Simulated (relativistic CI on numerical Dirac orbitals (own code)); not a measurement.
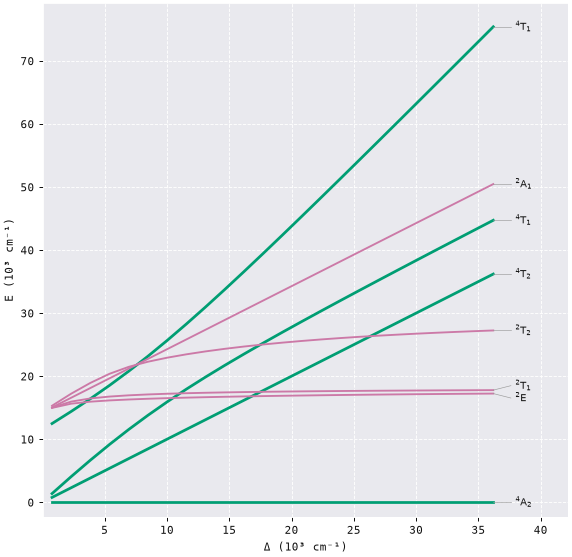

Term energies above the ground term against the cubic field splitting, with B = 770 cm⁻¹, C = 3,730 cm⁻¹. Parametric ligand-field model of a d shell (Racah B and C, crystal field, no spin-orbit coupling), computed by exact diagonalisation. Parity subscripts are left off.

Q: Which d count and geometry does this diagram belong to?

A: d³ in an octahedral field (d⁷ in a tetrahedral field gives the same diagram). The ground term is ⁴A₂ over the whole range. At Δ = 25,410 cm⁻¹ the lowest spin-allowed transitions from ⁴A₂ go to ⁴T₂ at 25,400 cm⁻¹ (394 nm), ⁴T₁ at 33,600 cm⁻¹ (298 nm) and ⁴T₁ at 54,200 cm⁻¹ (184 nm).
